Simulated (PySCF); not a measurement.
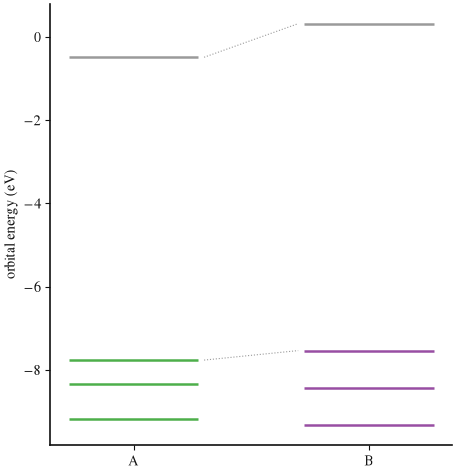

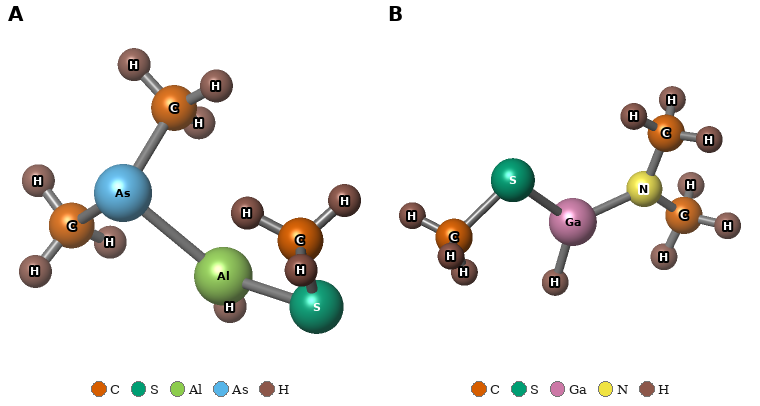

Related molecules: A is C₃H₁₀AlAsS, SMILES C[S][AlH][As](C)C, singlet; B is C₃H₁₀GaNS, SMILES C[S][GaH][N](C)C, singlet. Frontier orbital energies, CAM-B3LYP/def2-SVPD, PySCF 2.14.0, at a GFN2-xTB geometry (no frequency check); drawn are at most three filled levels and, in grey, the LUMO with any level within 0.03 eV of it; dotted lines join the HOMOs and the LUMOs.

Question: What does the change do to the frontier levels?

Answer: From A to B the HOMO rises by 0.23 eV and the LUMO rises by 0.81 eV, so the separation goes from 7.28 to 7.86 eV.

Caveats, for all or some of the runs: empty levels above zero depend strongly on the basis; one conformer of a flexible molecule; the tight-binding geometry is rougher than a DFT one and adds to the error.

Time and hardware: of two timed runs behind this (TDDFT CAM-B3LYP/def2-SVPD; inputs of 16 atoms), the shorter took 37 s of wall time and the longer 44 s, on one thread of Intel Xeon 6975P-C. The hosts were shared with other jobs.
